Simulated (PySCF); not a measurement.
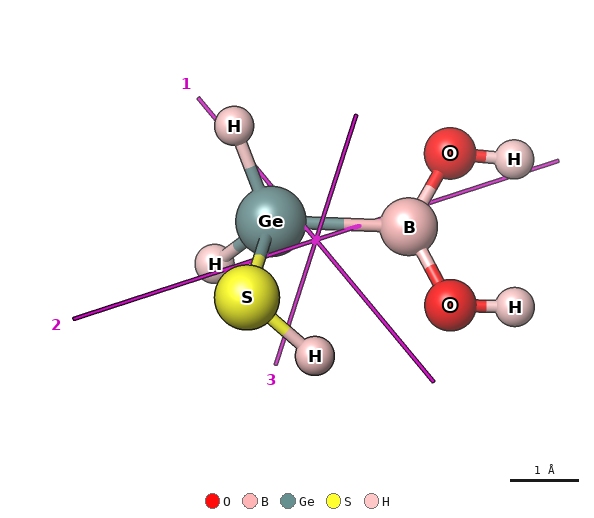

The three principal axes of inertia are drawn and numbered. Distant atoms are faded towards the background colour. The geometry was computed by an optimisation with PBE0-D3(BJ)/def2-SVP. No frequency run is at hand to confirm it as a minimum. Masses are those of the most abundant isotopes; constants are for the rigid equilibrium geometry.

### Which line is the a axis (least moment of inertia), which b and which c?

a is line 2, b is line 1, c is line 3; the moments are 128, 326, 423 u Å².

### What kind of rotor is it, and what are its rotational constants in cm⁻¹?

An asymmetric top (C1): A = 0.131, B = 0.0517, C = 0.0399 cm⁻¹. Ray's parameter κ is −0.74, nearer the prolate limit.

The PBE0-D3(BJ)/def2-SVP geometry optimisation behind this (10 atoms in its input) took 94 s (wall time) on one thread (processor not recorded).
